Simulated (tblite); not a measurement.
# Polarizability calculation, with input and output: C3H2F2

C3H2F2, computed with GFN2-xTB, R-SCC (tblite 0.8.0).

The geometry comes from this level: GFN2-xTB.

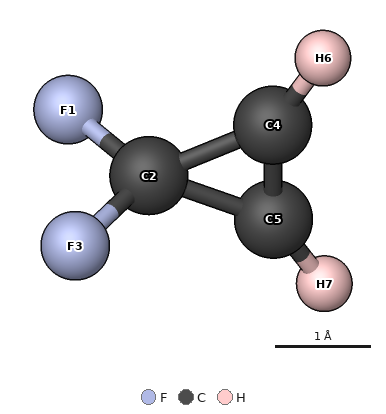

Fig. 1: The structure as given in the input (ball-and-stick view, seen at a tilt; atoms are numbered from 1 in the order of the input). Bond lengths as drawn: C–C 1.32 to 1.47 Å, C–F 1.36 Å and C–H 1.06 Å.

## The input (xtb_job.py)
```python
import json
import numpy as np
from tblite.interface import Calculator
from tblite.library import ffi
from tblite.interface import symbols_to_numbers

symbols = list(map(str, np.loadtxt("geom.xyz", skiprows=2, usecols=0, dtype=str, ndmin=1)))
numbers = np.array(symbols_to_numbers(symbols))
positions = np.loadtxt("geom.xyz", skiprows=2, usecols=(1, 2, 3), ndmin=2) / 0.529177210903

def dipole(field):
    calc = Calculator("GFN2-xTB", numbers, positions, charge=0, uhf=0)
    calc.set("verbosity", 0)
    calc.set("accuracy", 0.01)
    calc.add("electric-field", ffi.new("double[3]", list(field)))
    return calc.singlepoint()

F = 0.001  # field step, atomic units
result = dipole([0.0, 0.0, 0.0])
alpha = np.array([(dipole(F * v).get('dipole') - dipole(-F * v).get('dipole')) / (2 * F) for v in np.eye(3)])
print(f"E = {result.get('energy'):.8f} Eh")
print("polarizability tensor (bohr^3)")
for row in alpha:
    print("".join(f"{v:12.4f}" for v in row))
w = np.linalg.eigvalsh((alpha + alpha.T) / 2)
print("principal values", np.round(w, 3), " isotropic %.3f" % w.mean())
out = {k: np.asarray(result.get(k)).tolist() for k in ("energy", "gradient", "charges", "dipole", "orbital-energies", "orbital-occupations")}
out.update(symbols=symbols, positions=(positions * 0.529177210903).tolist(), alpha=alpha.tolist())
json.dump(out, open("results.json", "w"))
```

## File geom.xyz
```
7
start geometry
F     -0.129160    -1.810050     0.282570
C      0.282940    -0.517190     0.313060
F      1.384540    -0.483430     1.105700
C     -0.653550     0.605540     0.225360
C      0.109110     0.387620    -0.826070
H     -1.412110     1.171970     0.708870
H      0.418230     0.645540    -1.809500
```

Run as:
```bash
python xtb_job.py
```

## What the program printed
```
E = -16.80777575 Eh
polarizability tensor (bohr^3)
     15.3986     -3.4904     -2.7962
     -3.4904     15.7890     -1.5944
     -2.7962     -1.5944     18.5347
principal values [10.819 18.663 20.241]  isotropic 16.574
```

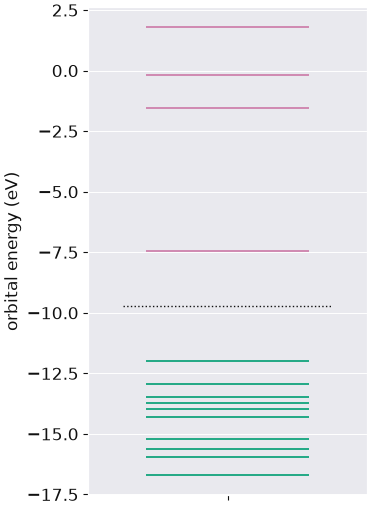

Fig. 2: Orbital energies near the frontier; the dotted line parts filled from empty levels, and levels within 0.02 eV of each other stand side by side. Highest filled −11.99 eV, lowest empty −7.43 eV, 4.56 eV apart.

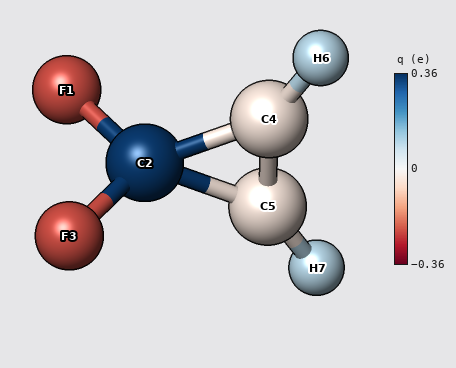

Fig. 3: Mulliken charges, as the colour of each atom (ball-and-stick view, seen at a tilt; atoms are numbered from 1 in the order of the input). By element: F −0.23, C −0.04 to +0.34 and H +0.10 e.

## Key numbers

```json
{"quantity": "outcome", "value": "converged"}
{"quantity": "total energy", "value": "−16.807776 hartree"}
{"quantity": "basis functions", "value": "22"}
{"quantity": "largest force", "value": "0.027 eV/Å"}
{"quantity": "HOMO", "value": "−11.99 eV"}
{"quantity": "LUMO", "value": "−7.43 eV"}
{"quantity": "dipole moment", "value": "3.43 D"}
{"quantity": "hardware", "value": "1 thread of Intel Xeon @ 2.70GHz, 189 GiB of memory available, shared host"}
{"quantity": "peak memory", "value": "0.067 GiB"}
```

Run time: the tblite run behind this (7 atoms in its input) took 0.19 s of wall time on one thread of Intel Xeon at 2.7 GHz. The machine was shared, so the time is rough.
